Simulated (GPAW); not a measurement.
# CrGe2As4 monolayer: dipole along the normal against field, fitted and tested on a withheld row

System: CrGe2As4 monolayer, 4 As, 2 Ge and 1 Cr in the cell. Cell as run: a = 3.647, b = 3.647, c = 28.103 Å, angles 90.0, 90.0, 120.0°, 7 atoms. From the study “CrGe2As4 monolayer in an electric field”.

Method: GPAW, PAW setups; layer in a repeated cell with vacuum, relaxation of atoms and in-plane cell; induced dipole against applied field (GPAW 26.7.0). Settings shared by all rows: cutoff 400 eV. The runs had no spin polarisation, so a magnetic state, which thin layers of d-metal atoms can have, wasn't tested. The layer's cell and atoms come from the relaxation; spin-orbit coupling and temperature are left out.

Computed values, one withheld:

```
field (V/Å)  dipole along the normal (e·Å)
       -0.2                        -0.1572
       -0.1                        -0.0786
      -0.05                        -0.0393
          0                         0.0007
       0.05                              ?
        0.1                         0.0786
        0.2                         0.1572
        0.3                         0.2358
```

**Question.** What dipole along the normal should the row at field = 0.05 V/Å hold? Fit a suitable law to the other rows.

**Law.** In a weak field the induced dipole is proportional to the field, so the points should lie on a straight line whose intercept is the permanent dipole. In symbols, p = c0 + c1 F, with dipole along the normal in e·Å.

**Fit.** Least squares on 7 rows: the means are 0.0357143 for F and 0.0281714 for the value; the sums about the means are Sxx = 0.183571 and Sxy = 0.144262. So c1 = Sxy/Sxx = 0.785864 and c0 = 0.0281714 − c1 × 0.0357143 = 1.0486e-4.

| field (V/Å) | computed | fit | computed − fit |
| --- | --- | --- | --- |
| -0.2 | -0.1572 | -0.15707 | -0.00013 |
| -0.1 | -0.0786 | -0.07848 | -0.00012 |
| -0.05 | -0.0393 | -0.03919 | -0.00011 |
| 0 | 0.0007 | 0.00010 | 0.00060 |
| 0.1 | 0.0786 | 0.07869 | -0.00009 |
| 0.2 | 0.1572 | 0.15728 | -0.00008 |
| 0.3 | 0.2358 | 0.23586 | -0.00006 |

The slope, 0.786 e Å²/V, is the response of the cell; times 14.40 eV Å it is a polarisability volume α of 11.3 Å³. Over the cell's area of 11.52 Å², 4πα/A = 12.3 Å, which in a slab model is d (1 − 1/ε).

**Prediction.** At field = 0.05 V/Å the law predicts 0.03940 e·Å. The computed value is 0.0393 e·Å, 0.00010 below the prediction. The row lies between fitted rows, so this is an interpolation. The miss is smaller than the rms residual of the fit, 0.00024.

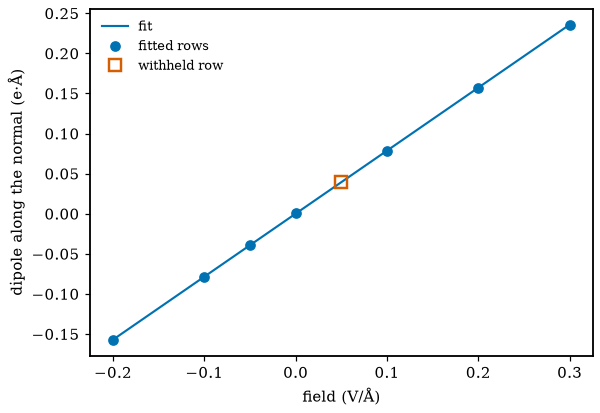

The rows, the fitted law and the withheld row.

Measured cost of this study's runs, whether or not they are used above (GPAW, whole script, PBE, CrGe2As4, 7 atoms, k-mesh 9×9, cutoff 400 eV): 8 runs, 49 s to 3.5 min each, on 1 thread of Intel Xeon Platinum 8488C (Sapphire Rapids), shared host.

[Logs are printed without paths, hosts, clocks, repeated set-up lines and the standing remarks that a program may print on its own settings, such as how far it seeks lower states.]

[Hosts, paths, dates, database ids (printed as entryN), source tags and the programs' standing remarks are cut or masked in the printed files.]
